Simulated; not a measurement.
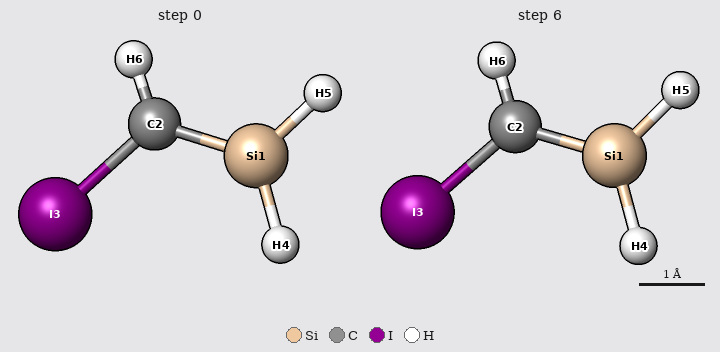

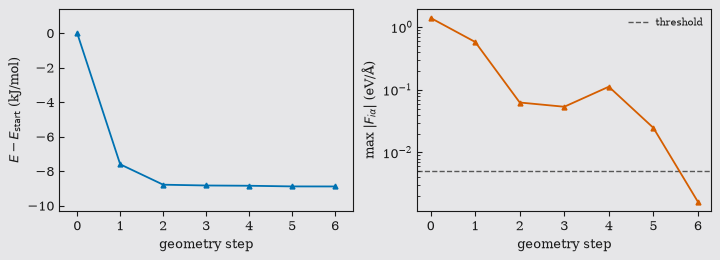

First and last geometry of a relaxation of CH$_{3}$ISi, with the history of the run. Style: ball-and-stick. Shown at a tilt.

Computed with RKS PBE0-D4/def2-TZVP.

The input:
```yaml
crystal:
  periodic: [false, false, false]
  atoms:
    - {symbol: Si, position_ang: [-0.681080, 0.228520, -0.586410]}
    - {symbol: C, position_ang: [0.534270, 0.034540, 0.665920]}
    - {symbol: I, position_ang: [1.906890, -1.602950, 0.680160]}
    - {symbol: H, position_ang: [-0.848990, -0.699190, -1.691900]}
    - {symbol: H, position_ang: [-1.606820, 1.349630, -0.571160]}
    - {symbol: H, position_ang: [0.695730, 0.689460, 1.503390]}
basis:
  gaussian: {orbitals: def2-TZVP}
hamiltonian: {xc: pbe0, dispersion: d4}
relax: {f_tol: 0.005, max_steps: 200}
```

Command:
```bash
dft run in.yaml --threads 2 --pin off --events-out ev --progress --plain --max-ram 4352MiB
```

**Did the run converge, and what did it change?**

It converged. The atom that moves furthest after the best rigid fit is H5 (0.062 Å). Largest moves by element: H 0.062 Å, I 0.049 Å, C 0.042 Å, Si 0.029 Å. Near-neighbour distances that change, for instance: C2–I3 2.137 → 2.070 Å, Si1–C2 1.756 → 1.705 Å, Si1–H5 1.454 → 1.478 Å, Si1–H4 1.453 → 1.475 Å. Among the angles between lasting bonds that change: Si1–C2–H6 126.3° → 123.1°, Si1–C2–I3 122.3° → 124.3°. After 6 geometry steps the energy has fallen by 8.88 kJ/mol. Largest force component: 1.4 eV/Å at the start, 0.0016 eV/Å at the end.

```
step  E − E(0), kJ/mol  largest force component, eV/Å
   0              0.00                         1.4029
   1             -7.59                         0.5800
   2             -8.78                         0.0627
   3             -8.82                         0.0537
   4             -8.84                         0.1121
   5             -8.87                         0.0248
   6             -8.88                         0.0016
```

The PBE0-D4/def2-TZVP relaxation behind this (6 atoms in its input) needed 17 s (wall time) on 2 threads of Intel Xeon Platinum 8223CL. The host was shared, and the program was a development build.
